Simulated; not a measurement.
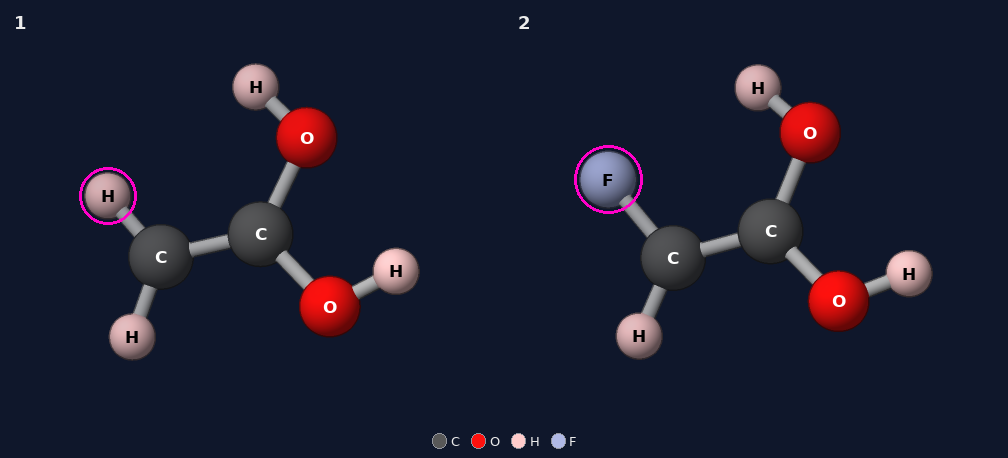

2 molecules with one skeleton, seen from the same side and at one scale; the atom that differs is circled. Each species is neutral and a spin singlet. Computed geometries: PBE0-D4/def2-TZVP optimisations, one conformation each. Properties computed with an electronic-structure code.

One atom differs, called X below: H in panel 1, F in panel 2. Their formulas are C2H4O2 (`C=C(O)O`), C2H3FO2 (`OC(O)=CF`).

**In which is the dipole moment larger (ωB97M-V/def2-TZVPP)?**

In panel 1 (X = H).

**In which is the length of X–C larger (PBE0-D4/def2-TZVP)?**

In panel 2 (X = F).

Give the values. With PBE0-D4/def2-TZVP: length of X–C (Å), angle H–C–X (°). With PBE0-D4/def2-TZVPP: HOMO energy (Kohn–Sham orbital) (eV), HOMO–LUMO gap (eV). With ωB97M-V/def2-TZVPP: dipole moment (D).

| quantity | 1 (H) | 2 (F) | 2 − 1 |
| --- | --- | --- | --- |
| length of X–C (Å) | 1.080 | 1.359 | +0.279 |
| angle H–C–X (°) | 119.3 | 116.0 | −3.3 |
| HOMO energy (Kohn–Sham orbital) (eV) | −6.32 | −6.27 | +0.05 |
| HOMO–LUMO gap (eV) | 7.09 | 7.24 | +0.15 |
| dipole moment (D) | 1.83 | 1.37 | −0.46 |

Run times: 6 timed runs behind this (inputs of 8 atoms) took 1.1 to 32 s of wall time each (median 4.8 s), on 2 to 4 threads of Intel Xeon Platinum 8581C (where recorded). Some hosts were shared with other jobs. The program was a development build.
